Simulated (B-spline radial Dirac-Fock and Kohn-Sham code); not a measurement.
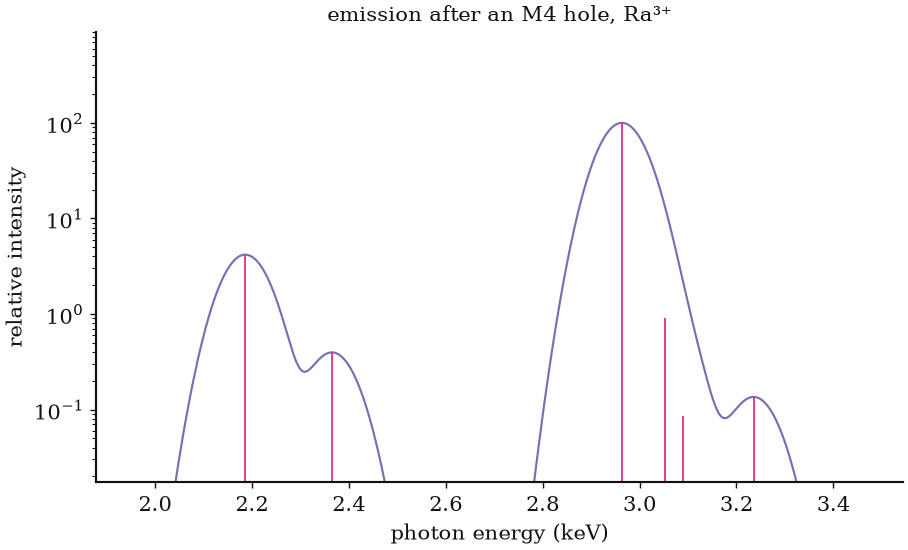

X-ray emission lines that fill an M4 (3d3/2) hole, broadened by a Gaussian of 100 eV full width, as by a silicon detector, on a logarithmic intensity axis. Multiplet splitting by the open shell is left out. The figure is for Ra³⁺ ([Xe] 4f14 5d10 6s2 6p5). Method: independent-particle rates on relativistic LDA orbitals of the hole state (multipoles to L = 3), energies from Dirac–Fock ΔSCF (computed with a B-spline radial atomic code).

Q: How far apart are M4-N6 (Mβ) and M4-N2 (Mζ2), and what is their intensity ratio?

A: 777 eV apart, with M4-N2 at 0.042 of the intensity of M4-N6.

Q: What are the natural width, lifetime and fluorescence yield of the M4 hole?

A: Width 3.29 eV, lifetime 0.200 fs, fluorescence yield 0.0402.
